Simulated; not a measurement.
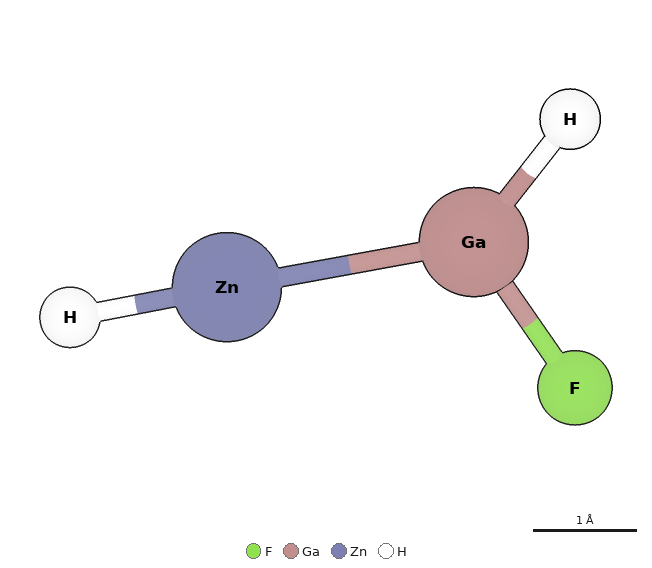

The picture shows the input geometry.

Input:

```yaml
crystal:
  periodic: [false, false, false]
  atoms:
    - {symbol: F, position_ang: [-2.184198, -0.203854, 0.067263]}
    - {symbol: Ga, position_ang: [-0.505705, -0.784339, 0.094299]}
    - {symbol: Zn, position_ang: [1.103598, 1.044828, -0.159009]}
    - {symbol: H, position_ang: [-0.480181, -2.350222, 0.277298]}
    - {symbol: H, position_ang: [2.116386, 2.219787, -0.321251]}
basis:
  gaussian: {orbitals: def2-SVP}
hamiltonian: {xc: {name: r2SCAN}}
md: {timestep: 1 fs, n_steps: 50, ensemble: nve, temperature: 1500, initial_velocities: maxwell_boltzmann, seed: 53}
```

Command:

```sh
dft run in.yaml --threads 2 --pin off --events-out ev --progress --plain --max-ram 4352MiB
```

What the program printed (its end):

```
mean field -103530.21829127 eV, -3804.6653469019 hartree, gradient 6.3e-5 eV, S^2 0.000000; 1 other end points of the search recorded, 0 dependent functions left out
the calculation of the forces begins
reference -103530.21830624 eV, -3804.6653474519 hartree; 36, 36 occupied and 51, 51 virtual orbitals, 977 factors
md step    50: t =    50.00 fs  T =  1253.5 K  F+E_penalty+E_count = -103530.21829127 eV  E_kin = 0.486101 eV  conserved = -103529.73219027 eV  (27 SCF iters)
Total energy: -103530.21830624 eV, -3804.6653474519 hartree
Atom 0 at    -2.103402    -0.060759     0.026622 Å, force     0.293406     0.017731    -0.010055 eV/Å
Atom 1 at    -0.478161    -0.817799     0.102625 Å, force    -0.348158     0.642898    -0.098381 eV/Å
Atom 2 at     1.062417     1.035296    -0.157481 Å, force    -0.521825    -0.512951     0.106925 eV/Å
Atom 3 at    -0.792028    -2.307744     0.320531 Å, force     0.182543    -0.565388     0.072794 eV/Å
Atom 4 at     1.671198     2.413024    -0.273487 Å, force     0.394035     0.417710    -0.071283 eV/Å
Dipole moment:     0.642736    -0.099090    -0.017441 e Å
```

Self-consistency was reached.

Time and hardware: the run behind this (5 atoms in its input) took 1.9 min of wall time on 2 threads of Arm Neoverse V2. The host was shared with other jobs. The program was a development build.
